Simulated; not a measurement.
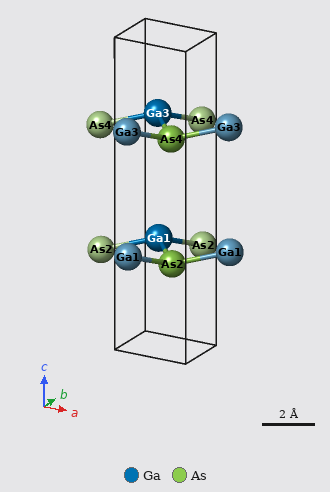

*The structure (ball-and-stick view of the cell of the calculation, with the vacuum cut short, seen slightly off an axis; neighbours outside the cell are drawn fainter; atoms are numbered from 1 in the order of the input). An atom can appear more than once, as a periodic image.*

Near neighbours in the periodic cell (some may lie outside the picture): Ga has 3 As at 2.40 Å; As has 3 Ga at 2.40 Å.

# Single-point calculation of GaAs

The run: single-point calculation of GaAs (slab, 4 atoms in the cell). Method and program: DFT PBE+D3(BJ), scalar-relativistic, plane waves, PAW, PAW set soft_1, no spin polarisation.

Figures and captions count atoms from 1; the log counts them from 0 in places.

## The input
```yaml
crystal:
  lattice:
    - [4.0241507803, 0.0, 0.0]
    - [-2.0120753902, 3.4850168044, 0.0]
    - [0.0, 0.0, 18.6752061101]
  atoms:
    - { symbol: Ga, position: [0.3333333333, 0.6666666667, 0.2724255371] }
    - { symbol: As, position: [0.6666666667, 0.3333333333, 0.240961196] }
    - { symbol: Ga, position: [0.2222222222, 1.8888888889, 0.5228968319] }
    - { symbol: As, position: [0.5555555556, 1.5555555556, 0.4914324908] }
basis:
  ecutwfc: 420
kpoints:
  mp_grid: { grid: [9, 9, 1] }
hamiltonian:
  xc: pbe
  pseudopotentials: { kind: paw, paw: { folder: soft_1 } }
  dispersion: d3bj
scf:
  occupations: { method: gaussian, width: 0.05 }
output:
  forces: true
  eigenvalues: true
  write_density: true
  write_potential: true
  elf: true
  volumetric_format: npy
efield:
  axis: 3
  dipole_correction: true
  ramp_width: 0.04
```

Machine: 1 thread of Intel Xeon (Granite Rapids), 32 GiB of memory available, shared host.

Launch command:
```bash
dft run input.yaml --threads 1 --pin off --max-ram 3072MiB --backend cpu --events-out ev --progress --plain --runs-dir out
```

## Output
```
Engine: dft, x86_64-unknown-linux-gnu
Pseudopotentials: kind: paw
Pseudopotential: Ga, paw, valence charge 13, recommended cutoff 420 eV (normal), [file]
Pseudopotential: As, paw, valence charge 15, recommended cutoff 420 eV (normal), [file]
Functional definition: PBE
  parameter kappa = 0.804
  parameter beta = 0.06672455060314922
  exchange = pbe_x(kappa = kappa, mu = beta*pi^2/3)
  correlation = pbe_c(beta = beta)
Crystal: 4 atoms, lattice volume = 261.905 Å³
Basis set: ecut = 420 eV, 5151 PW (Γ), exchange–correlation on 54×54×250 points (8 copies of the dense FFT grid, shifted against one another)
Bands: 34, of which v1, the nominal top of the filled ones, is band 28 counted from 1 (27 counted from 0)
Symmetry: 1 space group operations
Space group: P1 (ITA 1), of the structure as read, at distance tolerance 6.4e-5 Å
k-points: 41 of 81 (time reversal used)
Non-local potential: Ga, projectors of the file, l = 0: 2, l = 1: 2, l = 2: 3, l = 3: 1
Non-local potential: As, projectors of the file, l = 0: 2, l = 1: 2, l = 2: 3, l = 3: 1
PAW form: soft (Blöchl's): semilocal exchange-correlation on the pseudo side does not see the compensation charge
PAW one-centre angular grid: Ga, 590 points (default); XC on 64 Gauss nodes
PAW one-centre angular grid: As, 590 points (default); XC on 64 Gauss nodes
Initial density: superposition of atomic densities (neutral atoms: chi_scale 0, normalization atom)
Initial wavefunctions: pseudopotential atomic-orbital guess
Functional: x = pbe(κ = 0.804, μ = 0.2195149727645171), c = pbe(β = 0.06672455060314922)
SCF iter   1: F=—  HF=-17279.383874 eV  |F-HF|=—  |Δ(HF+E_count)|=         —  Δρ=2.33e-2  dr2=2.28e0  ethr=3.10e-3  p=-0.000 e·Å  D=-4.23e-6 V/Å  ΔV_dip=0.00 eV  dr2_dipole=2.06e-1  V_vac-E_F(+/−)=5.93/5.93 eV  ⟨swp⟩=6.7  Hψ=6266  notcnv=0
efield: sawtooth ramp at fractional position 0.8619 (placed from the atoms, in the widest stretch of the axis that holds none; the zero of the levels goes with the place), width 0.0400; the density the first Hamiltonian is built on has a dipole p = -0.000 e·Å; the dipole correction subtracts the counter field D = -4.23e-6 V/Å, which shifts the + side's vacuum level by +0.00 eV against the − side's; the planar-averaged density in the ramp window peaks in size at 3.8e-6 e/Å³
preconditioner: auto → Resta (q_TF=auto, 2.110 Å⁻¹)  ε∞=2.0  [insulator: Δε(μ)=1.168 eV  Ē_g=13.646 eV  σ=0.050 eV  W_gap=1.00  n_scr=54 (ndim 8)  ℏωp=13.8 eV  f_vac=0.526  D(μ)=0.00/eV (n_scr^D=0)  ε∞_Penn≈2.0  vacuum switching on, ρ_ref=1.4e-2 e/Å³]
SCF iter   2: F=—  HF=-17278.926875 eV  |F-HF|=—  |Δ(HF+E_count)|=   4.57e-1  Δρ=1.16e-2  dr2=5.55e-1  ethr=3.10e-3  p=0.216 e·Å  D=1.50e-1 V/Å  ΔV_dip=-2.79 eV  dr2_dipole=1.75e-1  V_vac-E_F(+/−)=3.52/6.32 eV  ⟨swp⟩=3.7  Hψ=2675  notcnv=0  defer=68
preconditioner: auto → LDOS  [insulator: Δε(μ)=0.274 eV  Ē_g=13.906 eV  σ=0.050 eV  W_gap=0.50  n_scr=54 (ndim 8)  ℏωp=13.8 eV  f_vac=0.539  D(μ)=0.56/eV (n_scr^D=2)  ε∞_Penn≈2.0  β→1.0]
SCF iter   3: F=—  HF=-17278.830615 eV  |F-HF|=—  |Δ(HF+E_count)|=   9.63e-2  Δρ=3.45e-3  dr2=5.31e-2  ethr=9.91e-4  p=0.128 e·Å  D=8.81e-2 V/Å  ΔV_dip=-1.65 eV  dr2_dipole=1.54e-3  V_vac-E_F(+/−)=3.92/5.57 eV  ⟨swp⟩=4.0  Hψ=3201  notcnv=0  defer=70
SCF iter   4: F=—  HF=-17278.830927 eV  |F-HF|=—  |Δ(HF+E_count)|=   3.11e-4  Δρ=2.11e-3  dr2=4.94e-2  ethr=9.49e-5  p=0.133 e·Å  D=9.19e-2 V/Å  ΔV_dip=-1.72 eV  dr2_dipole=1.14e-3  V_vac-E_F(+/−)=3.65/5.36 eV  ⟨swp⟩=3.3  Hψ=3588  notcnv=0  defer=70
SCF iter   5: F=—  HF=-17278.823141 eV  |F-HF|=—  |Δ(HF+E_count)|=   7.79e-3  Δρ=1.04e-3  dr2=3.96e-3  ethr=8.82e-5  p=0.126 e·Å  D=8.67e-2 V/Å  ΔV_dip=-1.62 eV  dr2_dipole=2.96e-4  V_vac-E_F(+/−)=3.80/5.42 eV  ⟨swp⟩=2.6  Hψ=1757  notcnv=0  defer=70
SCF iter   6: F=—  HF=-17278.822031 eV  |F-HF|=—  |Δ(HF+E_count)|=   1.11e-3  Δρ=3.55e-4  dr2=6.15e-4  ethr=7.07e-6  p=0.125 e·Å  D=8.64e-2 V/Å  ΔV_dip=-1.61 eV  dr2_dipole=1.29e-4  V_vac-E_F(+/−)=3.77/5.39 eV  ⟨swp⟩=2.2  Hψ=1866  notcnv=0  defer=70
SCF iter   7: F=—  HF=-17278.821890 eV  |F-HF|=—  |Δ(HF+E_count)|=   1.41e-4  Δρ=1.46e-4  dr2=5.10e-5  ethr=1.10e-6  p=0.123 e·Å  D=8.49e-2 V/Å  ΔV_dip=-1.58 eV  dr2_dipole=6.35e-6  V_vac-E_F(+/−)=3.77/5.36 eV  ⟨swp⟩=3.0  Hψ=2472  notcnv=0  defer=70
SCF iter   8: F=—  HF=-17278.821837 eV  |F-HF|=—  |Δ(HF+E_count)|=   5.34e-5  Δρ=1.89e-5  dr2=3.41e-6  ethr=9.11e-8  p=0.122 e·Å  D=8.46e-2 V/Å  ΔV_dip=-1.58 eV  dr2_dipole=1.62e-6  V_vac-E_F(+/−)=3.77/5.35 eV  ⟨swp⟩=2.0  Hψ=2132  notcnv=0  defer=70
SCF iter   9: F=—  HF=-17278.821836 eV  |F-HF|=—  |Δ(HF+E_count)|=   4.04e-7  Δρ=5.30e-6  dr2=1.06e-7  ethr=6.09e-9  p=0.122 e·Å  D=8.43e-2 V/Å  ΔV_dip=-1.57 eV  dr2_dipole=4.33e-12  V_vac-E_F(+/−)=3.77/5.35 eV  ⟨swp⟩=2.3  Hψ=1683  notcnv=0  defer=70
SCF iter  10: F=-17278.821836 eV  HF=-17278.821836 eV  |F-HF|=3.15e-9  |Δ(HF+E_count)|=   2.54e-8  Δρ=1.79e-6  dr2=9.28e-9  ethr=1.79e-10  p=0.122 e·Å  D=8.43e-2 V/Å  ΔV_dip=-1.57 eV  dr2_dipole=1.41e-10  V_vac-E_F(+/−)=3.77/5.35 eV  ⟨swp⟩=18.1  Hψ=11444  notcnv=0
SCF 1 converged in 10 iterations: F = -17278.821836 eV  dr2 = 9.28e-9
  greatest PAW one-centre occupation: 0.999 electrons in one spin orbital (limit 2), on the As atom at site 3 (counted from 0), in its partial waves of l = 2
```

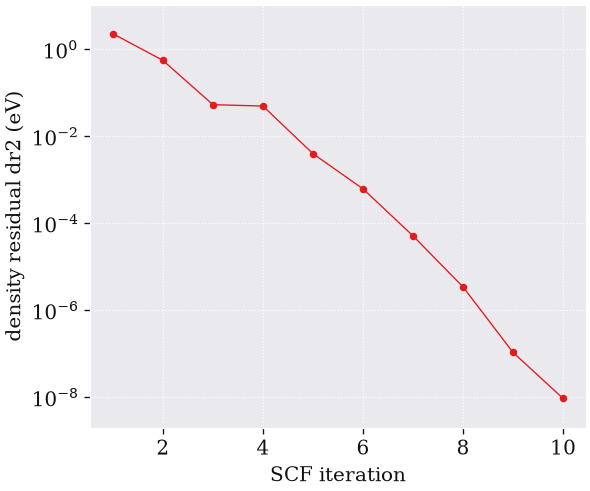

*Convergence of the self-consistent field: density residual dr2 against the SCF iteration.*

The residual falls at every step.

```
WARN: The output density's exchange-correlation potential varies sharply where the density is thin. Do not read a vacuum level from v_tot or v_xc, or from such a field of the output density. On a cell that repeats whose density bears no net charge and no dipole along the vacuum's axis use v_es (v_loc + v_h of the components); under efield.dipole_correction with no amplitude use v_es + v_field, which holds any external_charges[].barrier, or the levels of the report's work_function block, which leave it out; under a non-zero efield.amplitude the vacuum is tilted and has no level; on a cell that repeats and bears such a dipole with no correction it is tilted too, and efield.dipole_correction with no amplitude gives each side of its ramp a level where efield: is served; in a cell that repeats whose density bears a net charge (total_charge, or a fill off its count) it is curved and has none; of a slab under crystal.periodic whose density bears no net charge use v_es, which has a level on each side, short of where the two are joined; of another it falls or rises all the way out and has none; of a slab beside external_charges read slab_vacuum_level instead, which it has where they leave it neutral. The grid or the basis barely resolves most such structure, and the values can differ between equally converged runs; as a rule a tighter scf.convergence.dr2_threshold does not remove it. Where the density itself ripples (under the LDA too) a higher basis.ecutwfc lessens it. The files hold the spikes' plane waves up to the density's cutoff. Files: v_tot_of_output_density and the like, and their columns of v_z.tsv (output.write_potential); v_xc_of_output_density and the like, and their columns of v_comp_z.tsv (output.write_potential_components). Measured: with its Gaussian average of σ = 0.25 Å subtracted twice, the exchange-correlation potential is over 0.1 eV at 3 of the grid points where the equally averaged density (valence and model cores) is under 1e-3 e/Å³, and 0.133 eV at the most among them, at an averaged density of 3.0e-8 e/Å³. The input density's (outcome.potential() and, of a run that writes arrays, v_tot and v_xc) is over 0.1 eV, so measured, at 1 points of its own thin density, 0.102 eV at the most. See output.write_potential in the manual, Limitations
SCF converged after 10 iterations
Free energy (F): -17278.821836 eV
Harris-Foulkes:  -17278.821836 eV  (|F-HF|=3.15e-9)
Internal energy: -17278.821836 eV  (E = F + TS)
E sigma→0 (E₀):  -17278.821836 eV
Fermi energy:    -0.230261 eV
Dipole field:    D = 0.084343 V/Å  (p = 0.122076 e·Å, saw-weighted, corrected)
Work function:   Φ+ = 3.7728 eV   Φ− = 5.3480 eV
Levels:          The Fermi level and band energies are counted from a zero that moves with the ramp; work functions are not
--- Per-component energies (eV) ---
  E_band       = -1094.281839
  E_kinetic    = 414.969006
  E_local      = -28487.473489  (includes V_loc(G=0)·N_el)
  E_nonlocal   = -975.798266
  E_hartree    = 14619.766870
  E_xc         = -265.435729
  E_vxc        = -256.307381  (∫ρ·V_xc dr)
  E_paw        = -8004.717351  (= ΣΔE_a)
  E_vpaw       = -1029.313884  (= ΣTr[D̂ρ^β])
  E_aug_tail   = -0.000433  (compensation charges beyond the density's cutoff)
  E_efield     = 0.005148  (sawtooth field / dipole correction)
  E_vefield    = 0.109417  (∫n·V_field dr)
  E_ewald      = 5420.539843
  E_disp       = -0.677435  (pairwise vdW)
  E_smearing   = -0.000000  (= −TS)
  E_closure    = -0.000000  (closes the sum)
  Σ components = -17278.821836   (vs F -17278.821836, Δ=0.00e0)
--- Forces (eV/Å), atoms counted from 1 ---
  atom   1  Ga     0.00670305     0.00040294     0.09225073
  atom   2  As     0.02373605    -0.01792386     0.02357936
  atom   3  Ga     0.01565000    -0.00694542    -0.02055827
  atom   4  As    -0.04608834     0.02446602    -0.09523869
  max |Σ_I F_I| component: 3.31e-5 eV/Å
--- Band table (eV; the first three rows and the last of 41) ---
  k-point 0: bands = ["-35.7796", "-35.7794", "-35.7458", "-35.7457", "-35.7428", "-34.9629", "-34.9626", "-34.9255", "-34.9253", "-34.9212", "-15.7034", "-15.6040", "-15.6033", "-15.5444", "-15.5429", "-14.8984", "-14.7990", "-14.7988", "-14.7390", "-14.7386", "-12.3996", "-11.5851", "-3.8678", "-2.8755", "-1.3573", "-1.3560", "-0.5451", "-0.5449", "-0.0218", "0.7743", "2.1098", "3.5360", "3.8003", "3.8052"]
  k-point 1: bands = ["-35.7795", "-35.7794", "-35.7458", "-35.7457", "-35.7427", "-34.9629", "-34.9625", "-34.9255", "-34.9254", "-34.9211", "-15.6996", "-15.6072", "-15.6028", "-15.5458", "-15.5400", "-14.8947", "-14.8027", "-14.7978", "-14.7404", "-14.7358", "-12.2836", "-11.4691", "-3.9202", "-3.0521", "-2.3509", "-1.5905", "-1.5757", "-0.7762", "0.9458", "1.7713", "2.2755", "3.5410", "3.7230", "4.2169"]
  k-point 2: bands = ["-35.7796", "-35.7791", "-35.7459", "-35.7458", "-35.7425", "-34.9630", "-34.9621", "-34.9255", "-34.9255", "-34.9208", "-15.6915", "-15.6155", "-15.6008", "-15.5500", "-15.5313", "-14.8867", "-14.8109", "-14.7958", "-14.7446", "-14.7269", "-11.9508", "-11.1361", "-4.8026", "-4.0108", "-2.8402", "-2.0670", "-1.8779", "-1.2555", "1.3562", "2.1469", "2.3586", "3.3405", "4.0922", "4.7328"]
  k-point 40: bands = ["-35.7797", "-35.7785", "-35.7461", "-35.7458", "-35.7421", "-34.9630", "-34.9617", "-34.9258", "-34.9254", "-34.9204", "-15.6824", "-15.6245", "-15.6000", "-15.5557", "-15.5163", "-14.8777", "-14.8195", "-14.7953", "-14.7506", "-14.7117", "-11.1606", "-10.3457", "-6.6877", "-5.8788", "-3.1849", "-2.3816", "-2.0409", "-1.0667", "0.9717", "1.7907", "2.3197", "3.0828", "4.7062", "5.4541"]
```

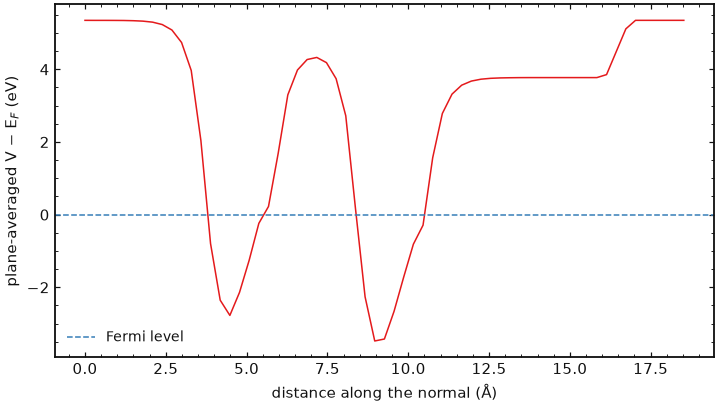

*Plane average of the electrostatic potential energy of an electron across the cell, from the Fermi level.*

The vacuum level lies 3.77 eV above the Fermi level on the upper side and 5.35 eV on the lower.

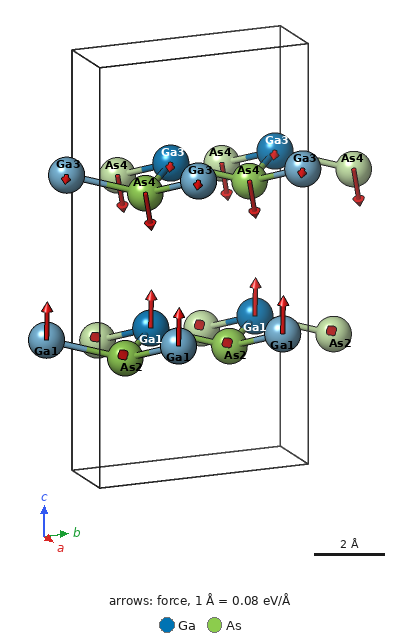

*Forces on the atoms as red arrows (ball-and-stick view of the 1 × 2 repeat of the cell, with the vacuum cut short, seen slightly off an axis; neighbours outside the cell are drawn fainter; atoms are numbered from 1 in the order of the input).*

The largest act on As4 (0.11 eV/Å); Ga1 (0.09 eV/Å); As2 (0.04 eV/Å). The geometry is not a stationary point of this energy.

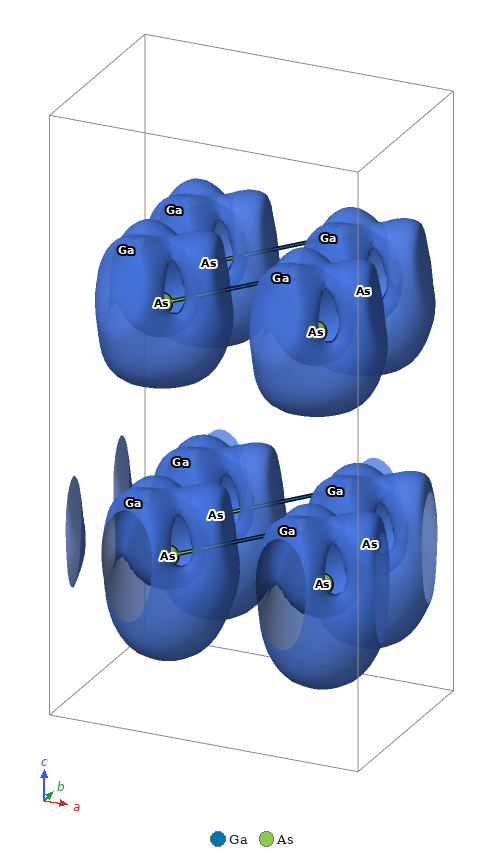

*Isosurface of the electron localisation function at 0.6 (blue), seen slightly off an axis. Core shells and regions of very low density are left out. Sticks mark near contacts.*

Values along the shortest contacts: Ga–As (2.40 Å): the ELF is about 0.70 at the midpoint. In a PAW calculation such maps are meaningful between the atoms, not at the nuclei.

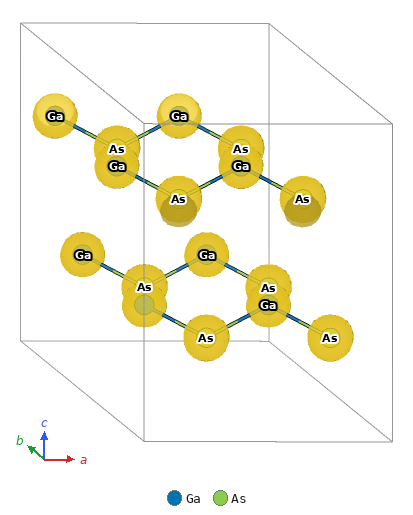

*Isosurface of the valence pseudo-density at 1 e/Å³ (yellow), seen at an oblique angle. Sticks mark near contacts.*

At this value the density breaks into separate islands; it holds about 70 % of the electrons treated as valence (semicore included). It is pinched off along the Ga–As (2.40 Å) contacts. On the grid the lowest density along these lines, outside the cores, is 0.51 e/Å³ (Ga–As, 2.40 Å).

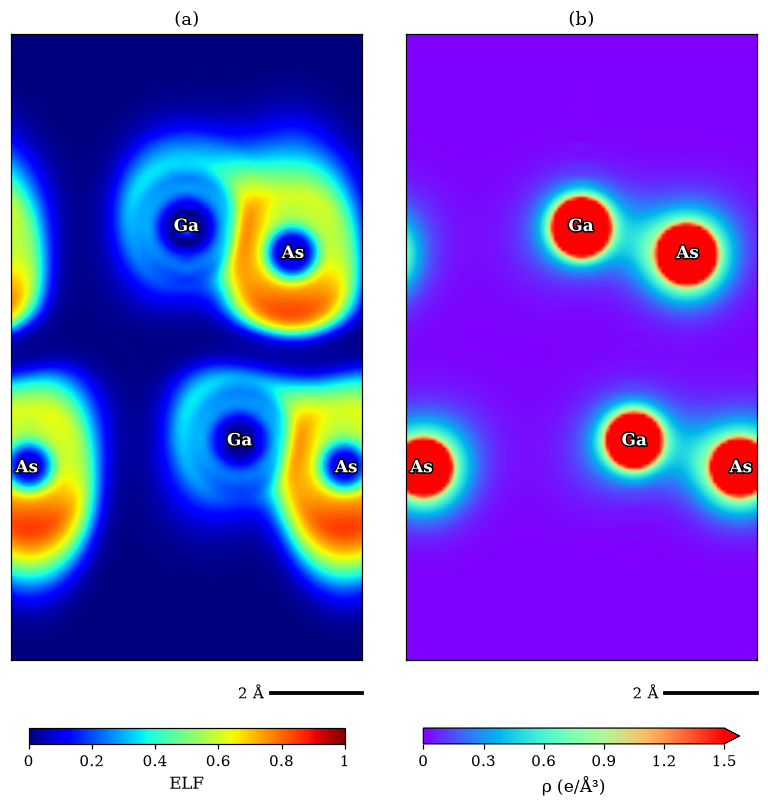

*(a) ELF; (b) valence charge density (pseudo) on the (110) plane of the calculation cell, a cut from vacuum to vacuum.*

Atoms in the plane: Ga and As. Ga–As (2.40 Å): ρ is about 0.53 e/Å³ halfway; the ELF is about 0.70 at the midpoint. The density dies away to nearly zero in the vacuum.

## Results in brief

| quantity | value |
| --- | --- |
| outcome | converged |
| electrons treated | 56 |
| free energy | −17278.8218 eV |
| work function, top face | 3.77 eV |
| work function, bottom face | 5.35 eV |
| Fermi energy | −0.230 eV |
| gap on the k-point mesh | 0.42 eV |
| work function (upper face) | 3.77 eV |
| largest force (length of the vector) | 0.109 eV/Å |
| wall time | 22 s |
| peak memory | 0.63 GiB |

## Remarks

The program warns: the exchange-correlation potential is rough where the density is thin.
